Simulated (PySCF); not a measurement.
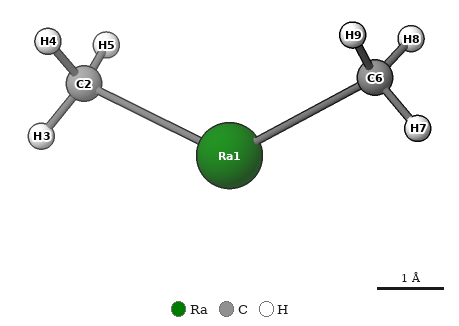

C2H6Ra, before the relaxation. Style: ball-and-stick. Shown at a tilt.

All numbers below come from PySCF, RKS PBE0, Ra CRENBL with ECP78, C def2-SVP, H def2-SVP; non-relativistic Hamiltonian with scalar-relativistic core potentials; density fitting.

The input:
```
mol = gto.M(atom='''
Ra     0.00000    -0.00000    -0.13783
C      2.55800    -0.00000     1.00697
H      3.30940    -0.00000     0.21737
H      2.67970     0.89000     1.62437
H      2.67970    -0.89000     1.62437
C     -2.55800     0.00000     1.00697
H     -3.30940     0.00000     0.21737
H     -2.67970    -0.89000     1.62437
H     -2.67970     0.89000     1.62437''',
    basis={'Ra': 'CRENBL', 'C': 'def2-SVP', 'H': 'def2-SVP'},
    ecp={'Ra': 'CRENBL'},
    charge=0, spin=0)
mf = dft.RKS(mol, xc='PBE0')
mf.grids.atom_grid = (50, 194)  # f atoms: at least (60, 302), unpruned
mf = mf.density_fit()  # Ra AutoAux, C def2-universal-JKFIT, H def2-universal-JKFIT
mf.conv_tol = 1e-08; mf.max_cycle = 55
mf.kernel(dm0)
# quasi-Newton relaxation in Cartesian coordinates to a largest gradient under 0.00045 Eh/bohr, steps kept in the point group
```

Command:
```bash
OMP_NUM_THREADS=2 python run.py
```

**Predict the outcome.**

Over 15 geometry steps the energy falls by 6.74 kcal/mol. The largest force component goes from 1.3 to 0.0033 eV/Å. The atom that moves furthest after the best rigid fit is Ra1 (0.61 Å). Largest moves by element: Ra 0.61 Å, H 0.55 Å, C 0.42 Å. Near-neighbour distances that change, for instance: Ra1–C2 2.802 → 2.744 Å, C2–H3 1.090 → 1.110 Å. Among the angles between lasting bonds that change: C2–Ra1–C6 131.8° → 102.4°, Ra1–C2–H3 109.5° → 115.7°, H4–C2–H5 109.5° → 104.9°. The run took 52 s on 2 threads of Arm Neoverse V1 (shared host), peak memory 0.88 GiB.

Step by step:

```tsv
step	E − E(0), kcal/mol	largest force component, eV/Å
0	0.00	1.2606
1	-2.48	0.5921
2	-4.40	0.3147
3	-4.84	0.2402
4	-5.49	0.1120
5	-5.68	0.1938
6	-6.00	0.2197
7	-6.24	0.1390
8	-6.39	0.1471
9	-6.48	0.1199
10	-6.56	0.1255
11	-6.66	0.1174
12	-6.73	0.0563
13	-6.74	0.0296
14	-6.74	0.0240
15	-6.74	0.0033
```

Final geometry:

```xyz
9

Ra    0.0000    0.0000   -0.7440
C     2.1389    0.0000    0.9756
H     3.1400    0.0000    0.4971
H     2.1308    0.8797    1.6517
H     2.1308   -0.8797    1.6517
C    -2.1389    0.0000    0.9756
H    -3.1400    0.0000    0.4971
H    -2.1308   -0.8797    1.6517
H    -2.1308    0.8797    1.6517
```

After the run, drawn alike:

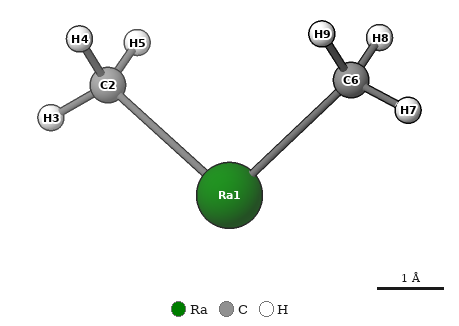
